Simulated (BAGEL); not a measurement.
**triplet CH4AlClS at 3 levels**

We compute a comparison of 3 runs (UHF/STO-3G, ROHF/6-31G*, UHF/6-31G*) of triplet CH4AlClS. 

The calculation is run with BAGEL 1.2.2.

32 further runs of the same task are left out: 32 set aside as unsound or not needed.

## Step 1: The structure to begin with

CH4AlClS: 8 atoms, total charge 0, spin state triplet. As SMILES of the parent species, `[CH3][Al]([SH])[Cl]`. The coordinates come from a PBE0-D4/def2-TZVP relaxation. This is one conformer, not always the lowest. That shape belongs to the parent species and isn't relaxed for this state.

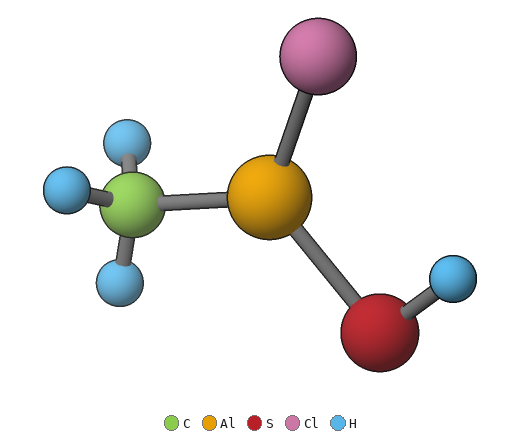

Viewed from a chosen angle; carbon green, aluminium amber, sulfur red, chlorine pink, hydrogen blue.

## Step 2: The energy at UHF/STO-3G (density fitting with qzvpp-jkfit) (run 1)

Contents of job.json:

```json
{ "bagel" : [

{
  "title" : "molecule",
  "basis" : "sto-3g",
  "df_basis" : "qzvpp-jkfit",
  "angstrom" : true,
  "geometry" : [
    { "atom" : "C", "xyz" : [      -0.334100,       1.323200,      -0.264000 ] },
    { "atom" : "Al", "xyz" : [       0.071000,      -0.559300,      -0.098400 ] },
    { "atom" : "S", "xyz" : [       0.975200,      -1.393500,       1.697300 ] },
    { "atom" : "Cl", "xyz" : [      -0.348800,      -1.896500,      -1.664600 ] },
    { "atom" : "H", "xyz" : [      -1.400800,       1.472800,      -0.453600 ] },
    { "atom" : "H", "xyz" : [      -0.065100,       1.877700,       0.637700 ] },
    { "atom" : "H", "xyz" : [       0.205500,       1.760200,      -1.109000 ] },
    { "atom" : "H", "xyz" : [       0.989200,      -2.641800,       1.198900 ] }
  ]
},

{ "title" : "uhf", "nopen" : 2 },

{ "title" : "print", "file" : "orbitals.molden", "orbitals" : true }

]}
```

The run is started by

```console
$ BAGEL_NUM_THREADS=1 BAGEL job.json > job.out
```

Standard output:

```text
* using 1 threads per process

  ===============================================================
  ===============================================================

  *** Geometry ***

  { "atom" : "C", "xyz" : [     -0.631357,      2.500486,     -0.498888 ] },
  { "atom" : "Al", "xyz" : [      0.134171,     -1.056924,     -0.185949 ] },
  { "atom" : "S", "xyz" : [      1.842861,     -2.633333,      3.207432 ] },
[... 4 lines of this table left out ...]
  { "atom" : "H", "xyz" : [      1.869317,     -4.992278,      2.265593 ] },

  Number of auxiliary basis functions:      531

  Since a DF basis is specified, we compute 2- and 3-index integrals:
    o Being stored without compression. Storage requirement is 0.006 GB

  Number of basis functions:       36
  Number of electrons      :       56

    * METHOD: MOLECULE                             0.15

  *** Open-shell HF ***

  === Nuclear Repulsion ===
   240.1376582031

      * DIIS with orbital gradients will be used.

  === UHF iteration (sto-3g) ===
      0      -1126.34859504          0.01400047           0.05
      1      -1126.40336795          0.00364261           0.05
      2      -1126.40919167          0.00116429           0.05
[... 22 lines of this table left out ...]
     25      -1126.41111643          0.00000000           0.05
    * SCF iteration converged.

    * S^2 (UHF) is 2.0120

    * Permanent dipole moment:
           (   -0.979384,     0.138583,    -2.277102) a.u.

    * METHOD: UHF                                  1.29

    * METHOD: PRINT                                0.00

  ===============================================================
```

Wall time 1.8 s (1 thread of Intel Xeon 6975P-C (Granite Rapids), shared host); peak memory 0.078 GiB.

## Step 3: A single-point energy at ROHF/6-31G(d) (density fitting with qzvpp-jkfit, spherical functions) (run 2)

Contents of calc.json:

```json
{ "bagel": [

{
  "title": "molecule",
  "basis": "6-31gs.json",
  "df_basis": "qzvpp-jkfit",
  "angstrom": "true",
  "geometry": [
    { "atom": "C", "xyz": [      -0.334100,       1.323200,      -0.264000 ] },
    { "atom": "Al", "xyz": [       0.071000,      -0.559300,      -0.098400 ] },
    { "atom": "S", "xyz": [       0.975200,      -1.393500,       1.697300 ] },
    { "atom": "Cl", "xyz": [      -0.348800,      -1.896500,      -1.664600 ] },
    { "atom": "H", "xyz": [      -1.400800,       1.472800,      -0.453600 ] },
    { "atom": "H", "xyz": [      -0.065100,       1.877700,       0.637700 ] },
    { "atom": "H", "xyz": [       0.205500,       1.760200,      -1.109000 ] },
    { "atom": "H", "xyz": [       0.989200,      -2.641800,       1.198900 ] }
  ]
},

{
  "title": "rohf",
  "nopen": 2
},

{
  "title": "print",
  "file": "orbitals.molden",
  "orbitals": "true"
}

]}
```

The basis set 6-31G* is read from a file made from the Basis Set Exchange's data (not shown).

The run is started by

```console
$ BAGEL_NUM_THREADS=1 BAGEL calc.json > calc.out
```

Standard output:

```text
* using 1 threads per process

  ===============================================================
  ===============================================================

  *** Geometry ***

  { "atom" : "C", "xyz" : [     -0.631357,      2.500486,     -0.498888 ] },
  { "atom" : "Al", "xyz" : [      0.134171,     -1.056924,     -0.185949 ] },
  { "atom" : "S", "xyz" : [      1.842861,     -2.633333,      3.207432 ] },
[... 4 lines of this table left out ...]
  { "atom" : "H", "xyz" : [      1.869317,     -4.992278,      2.265593 ] },

  Number of auxiliary basis functions:      531

  Since a DF basis is specified, we compute 2- and 3-index integrals:
    o Being stored without compression. Storage requirement is 0.025 GB

  Number of basis functions:       76
  Number of electrons      :       56

    * METHOD: MOLECULE                             0.21

  *** Open-shell HF ***

  === Nuclear Repulsion ===
   240.1376582031

      * DIIS with orbital gradients will be used.

  === ROHF iteration (6-31gs.json) ===
      0      -1138.82657007          0.02744324           0.13
      1      -1138.96097766          0.01266738           0.12
      2      -1138.98576721          0.00556493           0.12
[... 35 lines of this table left out ...]
     38      -1138.99331809          0.00000001           0.11
    * SCF iteration converged.

    * S^2 (ROHF) is 2.0000

    * Permanent dipole moment:
           (   -0.721352,     0.079055,    -1.687733) a.u.

    * METHOD: ROHF                                 4.84

    * METHOD: PRINT                                0.01

  ===============================================================
```

Run time: 5.4 s. Hardware: 1 thread of Intel Xeon 6975P-C (Granite Rapids), shared host; peak memory 0.13 GiB.

## Step 4: A single-point energy at UHF/6-31G(d) (density fitting with qzvpp-jkfit, spherical functions) (run 3)

Edit calc.json of step 3 so:

```diff
@@ -19,12 +19,5 @@
 
-{
-  "title": "rohf",
-  "nopen": 2
-},
+{ "title": "uhf", "nopen": 2 },
 
-{
-  "title": "print",
-  "file": "orbitals.molden",
-  "orbitals": "true"
-}
+{ "title": "print", "file": "orbitals.molden", "orbitals": "true" }
```

The basis set 6-31G* is read from a file made from the Basis Set Exchange's data (not shown).

The run is started by

```console
$ BAGEL_NUM_THREADS=1 BAGEL calc.json > calc.out
```

Standard output:

```text
* using 1 threads per process

  ===============================================================
  ===============================================================

  *** Geometry ***

  { "atom" : "C", "xyz" : [     -0.631357,      2.500486,     -0.498888 ] },
  { "atom" : "Al", "xyz" : [      0.134171,     -1.056924,     -0.185949 ] },
  { "atom" : "S", "xyz" : [      1.842861,     -2.633333,      3.207432 ] },
[... 4 lines of this table left out ...]
  { "atom" : "H", "xyz" : [      1.869317,     -4.992278,      2.265593 ] },

  Number of auxiliary basis functions:      531

  Since a DF basis is specified, we compute 2- and 3-index integrals:
    o Being stored without compression. Storage requirement is 0.025 GB

  Number of basis functions:       76
  Number of electrons      :       56

    * METHOD: MOLECULE                             0.21

  *** Open-shell HF ***

  === Nuclear Repulsion ===
   240.1376582031

      * DIIS with orbital gradients will be used.

  === UHF iteration (6-31gs.json) ===
      0      -1138.82657007          0.02744324           0.12
      1      -1138.96656169          0.01248061           0.11
      2      -1138.99154809          0.00542375           0.11
[... 40 lines of this table left out ...]
     43      -1138.99878971          0.00000001           0.11
    * SCF iteration converged.

    * S^2 (UHF) is 2.0150

    * Permanent dipole moment:
           (   -0.724296,     0.090314,    -1.689902) a.u.

    * METHOD: UHF                                  5.34

    * METHOD: PRINT                                0.01

  ===============================================================
```

Wall time 6 s (1 thread of Intel Xeon 6975P-C (Granite Rapids), shared host); peak memory 0.12 GiB.

## Step 5: All runs side by side

```tsv
run	level	energy (Eh)	dipole moment (D)	⟨S²⟩	wall time
1	UHF/STO-3G (density fitting with qzvpp-jkfit)	-1126.411116	6.31	2.012	1.8 s
2	ROHF/6-31G* (density fitting with qzvpp-jkfit, spherical functions)	-1138.993318	4.67	2.000	5.4 s
3	UHF/6-31G* (density fitting with qzvpp-jkfit, spherical functions)	-1138.998790	4.68	2.015	6 s
```

## Step 6: Outcome

```
            quantity           value
 run 3: total energy  -1138.99879 Eh
run 3: dipole moment          4.68 D
         run 3: ⟨S²⟩           2.015
```

In words: The dipole moment (its size) runs from 4.67 D (ROHF/6-31G*) to 6.31 D (UHF/STO-3G). The two ends differ in method and basis. In run 1 the basis is minimal, so the values are rough. All runs together took 13 s, the longest 6 s.
